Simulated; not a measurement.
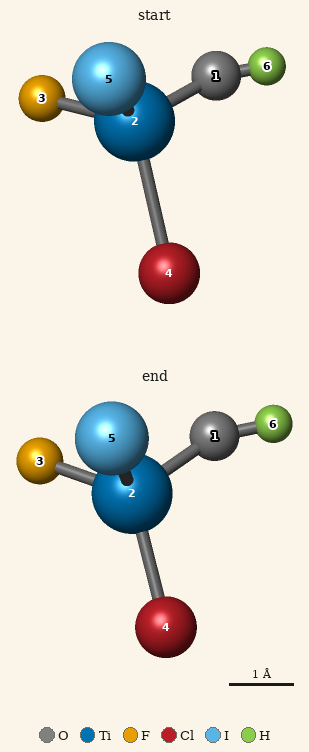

The structure of TiHOIClF before (top) and after (bottom) a relaxation, at one scale.

Style: ball-and-stick. Shown from a free direction.

Theory: RKS PBE-QIDH/def2-SVPD.

Input
```yaml
crystal:
  periodic: [false, false, false]
  atoms:
    - {symbol: O, position_ang: [0.155145, -0.052618, 1.302353]}
    - {symbol: Ti, position_ang: [0.207552, -0.067437, -0.365125]}
    - {symbol: F, position_ang: [1.817839, -0.642502, -0.826867]}
    - {symbol: Cl, position_ang: [-1.560910, -1.637250, -1.012210]}
    - {symbol: I, position_ang: [-0.242578, 2.075556, -1.540169]}
    - {symbol: H, position_ang: [-0.240047, 0.052003, 2.003360]}
basis:
  gaussian: {orbitals: def2-SVPD}
hamiltonian: {xc: {name: PBE-QIDH}}
accuracy: high
relax: {f_tol: 0.001, max_steps: 3}
output: {forces: true}
```

Command:
```bash
dft run in.yaml --threads 4 --pin off --events-out ev --progress --plain --max-ram 10444MiB
```

> What changed between the two?

The run was cut off at its time limit before the relaxation converged, so the last structure is only a point on the way. The input was poor on purpose: steps. The atom that moves furthest after the best rigid fit is Ti2 (0.20 Å). Largest moves by element: Ti 0.20 Å, Cl 0.12 Å, H 0.12 Å, I 0.05 Å, O 0.04 Å, F 0.04 Å. Near-neighbour distances that change, for instance: Ti2–Cl4 2.452 → 2.170 Å, O1–H6 0.812 → 0.951 Å, Ti2–I5 2.485 → 2.600 Å, O1–Ti2 1.668 → 1.719 Å. Among the angles between lasting bonds that change: O1–Ti2–I5 117.3° → 106.8°, F3–Ti2–Cl4 112.3° → 120.1°, O1–Ti2–Cl4 104.3° → 109.8°. The energy falls by 30.6 kcal/mol in 1 geometry step. Largest force component: 12 eV/Å at the start, 0.85 eV/Å at the end. Cost: 91 s on 4 threads of Arm Neoverse V1, on a shared host.
